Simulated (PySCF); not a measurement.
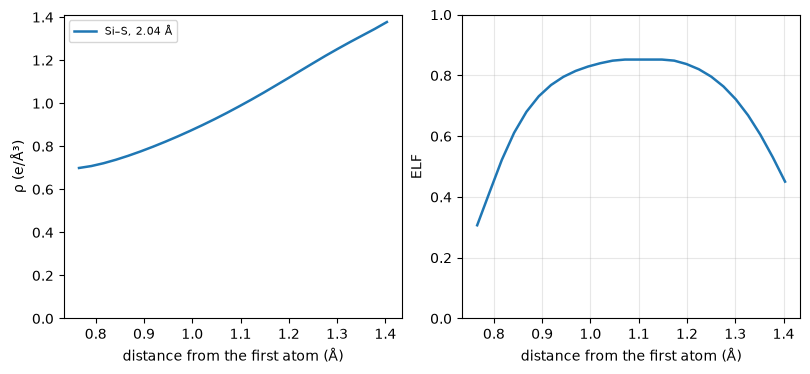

Figure 1: SiS (charge −1, doublet). Total electron density and electron localisation function along straight lines between neighbouring atoms. The curves leave out the atomic cores.

Computed with PBE0/aug-cc-pVDZ(-PP), non-relativistic Hamiltonian with scalar-relativistic core potentials where named, at a bond length of 2.041 Å in PySCF 2.14.0.

```xyz
2

Si    0.0000    0.0000   -1.0885
S     0.0000    0.0000    0.9525
```

**What can be read from the curves?**

Si–S (2.04 Å): ρ at the midpoint is about 0.9 e/Å³; the ELF peaks at about 0.85 between the atoms; localised, covalent bonding.
